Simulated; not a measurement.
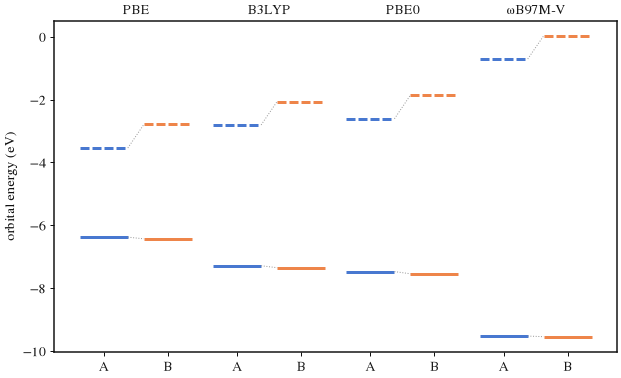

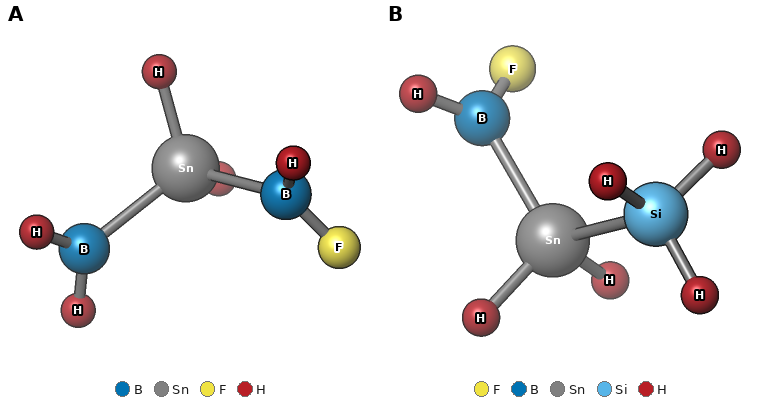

One change: A, B₂SnH₅F (SMILES [BH2][SnH2][BH]F), becomes B, BSnSiH₆F (SMILES F[BH][SnH2][SiH3]). BH₂ on Sn is replaced by SiH₃. HOMO (solid) and LUMO (dashed) computed in def2-TZVPP at PBE0-D4/def2-TZVP geometries, both minima by their frequencies, gas phase. Empty levels above zero depend strongly on the basis.

Question: What does the change do to HOMO and LUMO?

Answer: PBE: the HOMO falls by 0.05 eV, the LUMO rises by 0.75 eV, and the separation goes from 2.84 to 3.64 eV. B3LYP: the HOMO falls by 0.06 eV, the LUMO rises by 0.74 eV, and the separation goes from 4.48 to 5.29 eV. PBE0: the HOMO falls by 0.07 eV, the LUMO rises by 0.75 eV, and the separation goes from 4.86 to 5.68 eV. ωB97M-V: the HOMO falls by 0.02 eV, the LUMO rises by 0.74 eV, and the separation goes from 8.82 to 9.58 eV.

Question: Do the functionals agree on the effect?

Answer: They agree on the direction for both levels; the HOMO shift lies between −0.07 and −0.02 eV and the LUMO shift between 0.74 and 0.75 eV, while the separations themselves differ by up to 6.0 eV between functionals.

Known limits of this run: core potentials past krypton; spin-orbit coupling is left out, and with Sn it can shift these values; one conformer of each flexible molecule.
